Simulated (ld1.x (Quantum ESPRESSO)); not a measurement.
**Cs: variants of one ultrasoft potential**

Aim: generate and test one potential in full, then change one design choice at a time and see what happens to hardness, ghosts and transferability.

The numbers are computed with ld1.x (Quantum ESPRESSO) 7.5 (PBE, scalar-relativistic, spin-unpolarised reference atom).

## 1. Settings

Typed settings, in words:

```
element                 : caesium (Cs, Z = 55)
type                    : ultrasoft
frozen core             : [Kr] 4d10
valence charge          : 9
reference configuration : 5s2 5p6 5d0 6s0 6p0 (charge +1)
partial waves           : 5s (bound): rcut 2.20, rcutus 2.35 bohr; 6s (bound, empty): rcut 2.20, rcutus 2.35 bohr; 5p (bound): rcut 3.15, rcutus 3.35 bohr; 6p (bound, empty): rcut 3.15, rcutus 3.35 bohr; 5d (bound, empty): rcut 2.85, rcutus 3.95 bohr; 5d channel at 3.75 Ry: rcut 2.85, rcutus 3.95 bohr
local potential         : all-electron potential smoothed inside 2.30 bohr (lloc = -1)
core correction         : Bessel-smoothed model core inside 1.65 bohr
augmentation charge     : PSQ, inside the norm-conserving radii
```

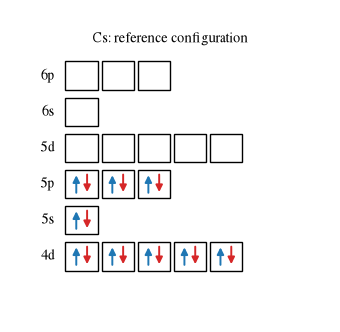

The outer shells as boxes. The arrows follow Hund's rule for the drawing; the calculation itself is spin-unpolarised.

## 2. The first potential

The input, Cs.in:

```
 &input
   title='Cs', zed=55., rel=1, dft='PBE', iswitch=3,
   config='[Xe] 5d0 6s0 6p0',
   nld=3, rlderiv=4.30, eminld=-4.0, emaxld=5.0, deld=0.02
 /
 &inputp
   pseudotype=3, tm=.true., lloc=-1, rcloc=2.30,
   nlcc=.true., new_core_ps=.true., rcore=1.65,
   which_augfun='PSQ', rmatch_augfun_nc=.true.,
   file_pseudopw='Cs.UPF', file_wfcaegen='ae.wfc', file_wfcncgen='nc.wfc', file_beta='beta', file_chi='chi', file_wfcusgen='us.wfc'
 /
6
5S  1  0   2.00   0.00  2.20  2.35  0.0
6S  2  0   0.00   0.00  2.20  2.35  0.0
5P  2  1   6.00   0.00  3.15  3.35  0.0
6P  3  1   0.00   0.00  3.15  3.35  0.0
5D  3  2   0.00   0.00  2.85  3.95  0.0
5D  3  2   0.00   3.75  2.85  3.95  0.0
 &test
   configts(1)='5s2 5p6 5d0 6s0 6p0'
 /
```

Launch:

```bash
$ ld1.x < Cs.in > Cs.out
```

Output in Cs.out (without the banner and most projector matrices):

```text
     Program LD1 v.7.5
     --------------------------- All-electron run ----------------------------

     Cs
     scalar relativistic calculation

     atomic number is 55.00
     dft =PBE   lsd =0 sic =0 latt =0  beta=0.20 tr2=1.0E-14
     Exchange-correlation= PBE
                           (   1   4   3   4   0   0   0)
     mesh =1251 r(mesh) = 101.25750 a.u. xmin = -7.00 dx = 0.01250
     1 Ry =  13.60569312 eV, c = 137.03599908

     n l     nl                  e(Ry)          e(Ha)          e(eV)
     1 0     1S 1( 2.00)     -2631.6493     -1315.8246    -35805.4124
     2 0     2S 1( 2.00)      -413.1252      -206.5626     -5620.8540
     2 1     2P 1( 6.00)      -370.6197      -185.3098     -5042.5377
     3 0     3S 1( 2.00)       -86.1921       -43.0961     -1172.7039
     3 1     3P 1( 6.00)       -72.5155       -36.2577      -986.6235
     4 0     4S 1( 2.00)       -16.5767        -8.2883      -225.5371
     4 1     4P 1( 6.00)       -12.2048        -6.1024      -166.0544
     3 2     3D 1(10.00)       -52.4474       -26.2237      -713.5826
     5 0     5S 1( 2.00)        -2.3474        -1.1737       -31.9381
     5 1     5P 1( 6.00)        -1.3722        -0.6861       -18.6700
     4 2     4D 1(10.00)        -5.8423        -2.9212       -79.4887
     5 2     5D 1( 0.00)        -0.3232        -0.1616        -4.3972
     6 0     6S 1( 0.00)        -0.4144        -0.2072        -5.6389
     6 1     6P 1( 0.00)        -0.2514        -0.1257        -3.4210

     final scf error:  3.6E-15 reached in  19 iterations

     Etot =  -15573.583621 Ry,   -7786.791811 Ha, -211889.399573 eV

     Ekin =   16409.058401 Ry,    8204.529200 Ha,  223256.613038 eV
     Encl =  -37666.807118 Ry,  -18833.403559 Ha, -512483.018575 eV
     Eh   =    6067.955813 Ry,    3033.977907 Ha,   82558.744677 eV
     Exc  =    -383.790717 Ry,    -191.895358 Ha,   -5221.738714 eV

     normalization and overlap integrals

     s(1S/1S) =  1.000000  <r> =   0.0261  <r2> =    0.0009  r(max) =   0.0169
     s(2S/2S) =  1.000000  <r> =   0.1121  <r2> =    0.0148  r(max) =   0.0947
     s(2P/2P) =  1.000000  <r> =   0.0982  <r2> =    0.0118  r(max) =   0.0765
     s(3S/3S) =  1.000000  <r> =   0.2990  <r2> =    0.1022  r(max) =   0.2739
     s(3P/3P) =  1.000000  <r> =   0.2970  <r2> =    0.1023  r(max) =   0.2672
     s(4S/4S) =  1.000000  <r> =   0.6947  <r2> =    0.5447  r(max) =   0.6409
     s(4P/4P) =  1.000000  <r> =   0.7394  <r2> =    0.6220  r(max) =   0.6738
     s(3D/3D) =  1.000000  <r> =   0.2736  <r2> =    0.0884  r(max) =   0.2215
     s(5S/5S) =  1.000000  <r> =   1.7385  <r2> =    3.4055  r(max) =   1.5375
     s(5P/5P) =  1.000000  <r> =   2.0710  <r2> =    4.8833  r(max) =   1.7863
     s(4D/4D) =  1.000000  <r> =   0.8366  <r2> =    0.8150  r(max) =   0.7172
     s(5D/5D) =  1.000000  <r> =   3.7119  <r2> =   16.3696  r(max) =   2.8015
     s(6S/6S) =  1.000000  <r> =   4.7085  <r2> =   24.8876  r(max) =   4.1794
     s(6P/6P) =  1.000000  <r> =   6.0590  <r2> =   41.5460  r(max) =   5.2340

     ------------------------ End of All-electron run ------------------------

     --------------------- Generating US pseudopotential ---------------------

      Generating local potential from pseudized AE potential:
      Matching radius rcloc =   2.3000

      Local pseudo, rcloc= 2.323 Estimated cut-off energy=     4.49 Ry

      Computing core charge for nlcc:

       r > 1.66 : true rho core
      Core charge pseudized with two Bessel functions
      Integrated core pseudo-charge :   7.51
      Wfc-us  5S rcutus= 2.323  Estimated cut-off energy=     9.68 Ry
      Wfc-us  6S rcutus= 2.323  Estimated cut-off energy=    17.74 Ry
      Wfc-us  5P rcutus= 3.379  Estimated cut-off energy=     7.50 Ry
      Wfc-us  6P rcutus= 3.379  Estimated cut-off energy=    14.06 Ry
      Wfc-us  5D rcutus= 3.926  Estimated cut-off energy=     7.41 Ry
      Wfc-us  5D rcutus= 3.926  Estimated cut-off energy=    12.03 Ry

     Q pseudized with Bessel functions
     Expected ecutrho=      71.0061 due to l1=  0   l2=  2

     ------------------- End of pseudopotential generation -------------------

     [... the all-electron block is printed once more ...]


     Computing logarithmic derivative in   4.31215
     Computing logarithmic derivative in   4.31215
     Computing the partial wave expansion
     R is outside the sphere for l=    0 j= 0.00
     R is outside the sphere for l=    0 j= 0.00
     R is outside the sphere for l=    1 j= 0.00
     R is outside the sphere for l=    1 j= 0.00
     R is outside the sphere for l=    2 j= 0.00
     R is outside the sphere for l=    2 j= 0.00

     ---------------------- Testing the pseudopotential ----------------------

     Cs
     scalar relativistic calculation

     atomic number is 55.00   valence charge is  9.00
     dft =PBE   lsd =0 sic =0 latt =0  beta=0.20 tr2=1.0E-14
     mesh =1251 r(mesh) = 101.25750 xmin = -7.00 dx = 0.01250

     n l     nl             e AE (Ry)        e PS (Ry)    De AE-PS (Ry)
     1 0     5S   1( 2.00)       -2.34740       -2.34740       -0.00000
     2 1     5P   1( 6.00)       -1.37222       -1.37222       -0.00000
     3 2     5D   1( 0.00)       -0.32319       -0.32319        0.00000
     2 0     6S   1( 0.00)       -0.41445       -0.41445       -0.00000
     3 1     6P   1( 0.00)       -0.25144       -0.25144       -0.00000

     eps = 9.9E-16  iter =  4

     Etot =  -15573.583621 Ry,   -7786.791811 Ha, -211889.399573 eV
     Etotps =   -52.627524 Ry,     -26.313762 Ha,    -716.033939 eV

     Ekin =       9.328764 Ry,       4.664382 Ha,     126.924295 eV
     Encl =     -78.940944 Ry,     -39.470472 Ha,   -1074.046256 eV
     Ehrt =      29.678496 Ry,      14.839248 Ha,     403.796507 eV
     Ecxc =     -19.172400 Ry,      -9.586200 Ha,    -260.853796 eV
     (Ecc =     -11.322507 Ry,      -5.661253 Ha,    -154.050555 eV)
     Epseu=       6.478561 Ry,       3.239280 Ha,      88.145310 eV

     ---------------------- End of pseudopotential test ----------------------
```

Wall time 3 s (1 thread, shared host). (Generation and the later configuration tests together.)

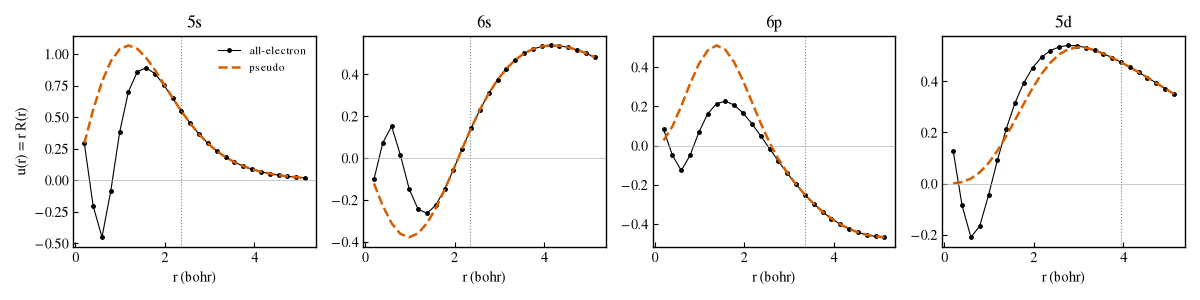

All-electron and pseudo partial waves (5s, 6s, 6p, 5d), with the matching radii dotted. The curves join 26 sampled radii, too few to resolve the innermost nodes.

## 3. Testing the new file in other configurations

The input, Cs.test.in:

```
 &input
   title='Cs', zed=55., rel=1, dft='PBE', iswitch=2,
   config='[Xe] 5d0 6s0 6p0'
 /
 &test
   file_pseudo='Cs.UPF', nconf=8,
   configts(1)='5s2 5p6 5d0 6s0 6p0',
   configts(2)='5s2 5p6 5d0 6s1 6p0',
   configts(3)='5s2 5p6 5d0 6s0.5 6p0',
   configts(4)='5s2 5p6 5d0 6s0 6p1',
   configts(5)='5s2 5p6 5d1 6s0 6p0',
   configts(6)='5s2 5p5 5d0 6s1 6p0',
   configts(7)='5s2 5p6 5d0.5 6s0.5 6p0',
   configts(8)='5s1 5p6 5d0 6s1 6p0'
 /
```

Launch:

```bash
$ ld1.x < Cs.test.in > Cs.test.out
```

Cs.test.out, the pseudopotential blocks:

```text
     ---------------------- Testing the pseudopotential ----------------------

     Cs
     scalar relativistic calculation

     atomic number is 55.00   valence charge is  9.00
     dft =PBE   lsd =0 sic =0 latt =0  beta=0.20 tr2=1.0E-14
     mesh =1251 r(mesh) = 101.25750 xmin = -7.00 dx = 0.01250

     n l     nl             e AE (Ry)        e PS (Ry)    De AE-PS (Ry)
     1 0     5S   1( 2.00)       -2.34740       -2.34740       -0.00000
     2 1     5P   1( 6.00)       -1.37222       -1.37222       -0.00000
     3 2     5D   1( 0.00)       -0.32319       -0.32319        0.00000
     2 0     6S   1( 0.00)       -0.41445       -0.41445       -0.00000
     3 1     6P   1( 0.00)       -0.25144       -0.25144       -0.00000

     eps = 9.9E-16  iter =  4

     Etot =  -15573.583621 Ry,   -7786.791811 Ha, -211889.399573 eV
     Etotps =   -52.627524 Ry,     -26.313762 Ha,    -716.033939 eV

     Ekin =       9.328764 Ry,       4.664382 Ha,     126.924295 eV
     Encl =     -78.940944 Ry,     -39.470472 Ha,   -1074.046256 eV
     Ehrt =      29.678496 Ry,      14.839248 Ha,     403.796507 eV
     Ecxc =     -19.172400 Ry,      -9.586200 Ha,    -260.853796 eV
     (Ecc =     -11.322507 Ry,      -5.661253 Ha,    -154.050555 eV)
     Epseu=       6.478561 Ry,       3.239280 Ha,      88.145310 eV

     ---------------------- End of pseudopotential test ----------------------
```

7 tests gave no usable energy difference (5s2 5p6 5d0 6s1 6p0; 5s2 5p6 5d0 6s0.5 6p0; 5s2 5p6 5d0 6s0 6p1; 5s2 5p6 5d1 6s0 6p0; others); the test run stopped with "negative rho".

## 4. Does it scatter like the atom?

Taken from the files of the generation run. The phase is arctan(r·u′/u) with u = r·R, unwrapped, with energies in Ry. A pole is an energy at which the radial function vanishes at the test radius. The pseudo phase is shifted by a multiple of π to meet the all-electron one at the reference energy. Levels narrower than the energy grid can be missing from the poles. Left out: p, where the overlap operator is not positive , so their phases aren't trusted. The last column is the largest difference on the grid between −1 and +1 Ry.

| channel | radius (bohr) | reference (Ry) | poles AE | poles PS | window around the reference with phases within 0.05 rad (Ry) | largest difference near zero (rad) |
| --- | --- | --- | --- | --- | --- | --- |
| s | 4.31 | -0.41 | -2.34, 0.53, 4.08 | -2.34, 0.53, 3.16 | below 1.7 | 0.002 |
| d | 4.31 | -0.32 | -0.01, 2.44 | -0.01, 2.44 | below 1.0 | 0.016 |

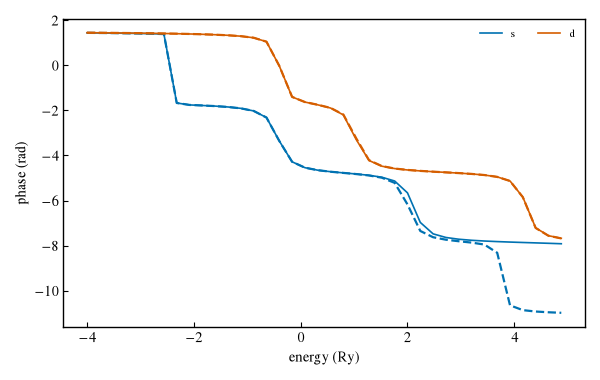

Phases by channel: all-electron solid, pseudo dashed.

## 5. Cutoff and ghost test in a Bessel basis

A separate test, outside the generator: the pseudo-atom's Hamiltonian at the reference potential is diagonalised in spherical Bessel functions j_l(qr) that vanish at 20 bohr, with q² up to the cutoff.

No cutoffs are read. The overlap operator is not positive in p (lowest eigenvalue -0.186), so the test is not defined there. The ghost test is not conclusive.

## 6. Now with waves 5d channel at -0.16 Ry: rcut 2.85, rcutus 3.95 bohr

Changes to Cs.in since step 2:

```diff
@@ -17,3 +17,3 @@
 5D  3  2   0.00   0.00  2.85  3.95  0.0
-5D  3  2   0.00   3.75  2.85  3.95  0.0
+5D  3  2   0.00  -0.16  2.85  3.95  0.0
  &test
```

Launch:

```bash
$ ld1.x < Cs.in > Cs.out
```

What the program wrote to Cs.out (without the banner and most projector matrices):

```text
     Program LD1 v.7.5
     [... all-electron run as in step 2 ...]


     --------------------- Generating US pseudopotential ---------------------

      Generating local potential from pseudized AE potential:
      Matching radius rcloc =   2.3000

      Local pseudo, rcloc= 2.323 Estimated cut-off energy=     4.49 Ry

      Computing core charge for nlcc:

       r > 1.66 : true rho core
      Core charge pseudized with two Bessel functions
      Integrated core pseudo-charge :   7.51
      Wfc-us  5S rcutus= 2.323  Estimated cut-off energy=     9.68 Ry
      Wfc-us  6S rcutus= 2.323  Estimated cut-off energy=    17.74 Ry
      Wfc-us  5P rcutus= 3.379  Estimated cut-off energy=     7.50 Ry
      Wfc-us  6P rcutus= 3.379  Estimated cut-off energy=    14.06 Ry
      Wfc-us  5D rcutus= 3.926  Estimated cut-off energy=     7.41 Ry
      Wfc-us  5D rcutus= 3.926  Estimated cut-off energy=     8.07 Ry

     Q pseudized with Bessel functions
     Expected ecutrho=      70.2913 due to l1=  0   l2=  2

     ------------------- End of pseudopotential generation -------------------

     [... all-electron run as in step 2 ...]


     Computing logarithmic derivative in   4.31215
     Computing logarithmic derivative in   4.31215
     Computing the partial wave expansion
     R is outside the sphere for l=    0 j= 0.00
     R is outside the sphere for l=    0 j= 0.00
     R is outside the sphere for l=    1 j= 0.00
     R is outside the sphere for l=    1 j= 0.00
     R is outside the sphere for l=    2 j= 0.00
     R is outside the sphere for l=    2 j= 0.00

     ---------------------- Testing the pseudopotential ----------------------

     Cs
     scalar relativistic calculation

     atomic number is 55.00   valence charge is  9.00
     dft =PBE   lsd =0 sic =0 latt =0  beta=0.20 tr2=1.0E-14
     mesh =1251 r(mesh) = 101.25750 xmin = -7.00 dx = 0.01250

     n l     nl             e AE (Ry)        e PS (Ry)    De AE-PS (Ry)
     1 0     5S   1( 2.00)       -2.34740       -2.34740       -0.00000
     2 1     5P   1( 6.00)       -1.37222       -1.37222       -0.00000
     3 2     5D   1( 0.00)       -0.32319       -0.32319        0.00000
     2 0     6S   1( 0.00)       -0.41445       -0.41445       -0.00000
     3 1     6P   1( 0.00)       -0.25144       -0.25144       -0.00000

     eps = 9.9E-16  iter =  4

     Etot =  -15573.583621 Ry,   -7786.791811 Ha, -211889.399573 eV
     Etotps =   -52.627524 Ry,     -26.313762 Ha,    -716.033939 eV

     Ekin =       9.328764 Ry,       4.664382 Ha,     126.924295 eV
     Encl =     -78.940944 Ry,     -39.470472 Ha,   -1074.046256 eV
     Ehrt =      29.678496 Ry,      14.839248 Ha,     403.796507 eV
     Ecxc =     -19.172400 Ry,      -9.586200 Ha,    -260.853796 eV
     (Ecc =     -11.322507 Ry,      -5.661253 Ha,    -154.050555 eV)
     Epseu=       6.478561 Ry,       3.239280 Ha,      88.145310 eV

     ---------------------- End of pseudopotential test ----------------------
```

It took 2.1 s on 1 thread, shared host. (Generation and the later configuration tests together.)

The test run was repeated on this file; only its results are given.

7 tests gave no usable energy difference (5s2 5p6 5d0 6s1 6p0; 5s2 5p6 5d0 6s0.5 6p0; 5s2 5p6 5d0 6s0 6p1; 5s2 5p6 5d1 6s0 6p0; others); the test run stopped with "negative rho".

Compared with the first run, the overlap operator is still not positive definite.

(Part 1 of 2 ends here.)
